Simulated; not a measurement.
# Bands of 1T-MnSeTe bilayer, like faces together along high-symmetry lines by spin

1T-MnSeTe bilayer, like faces together; a = 3.640 Å in the plane. A PBE calculation by the program (a plane-wave cutoff of 420 eV and 18 × 18 × 1 k-points). The cell of 6 atoms carries a moment of 5.95 μB. Zero is the Fermi level, the same for both spins.

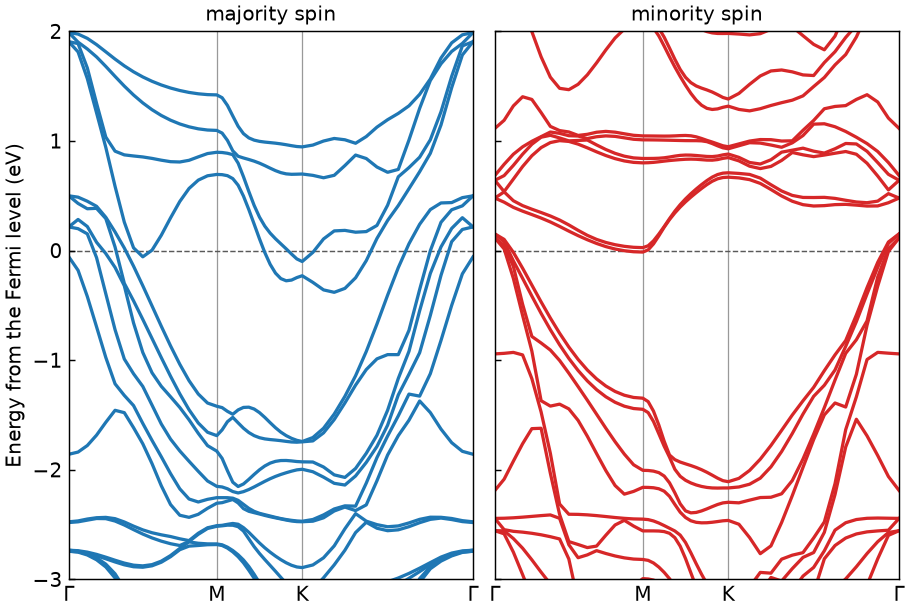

Six majority bands cross the Fermi level. Five minority bands cross the Fermi level. The bands are those of this one magnetic state; whether another order of the moments lies lower isn't tested here. Spin–orbit coupling is left out.

Cost of the run (SCF, bands and DOS, PBE-D3(BJ), spin-polarised, MnTeSe, 6 atoms, k-mesh 18×18×1, cutoff 420 eV): 85 s of wall time on 4 threads of Intel Xeon Platinum 8488C (Sapphire Rapids), shared host.
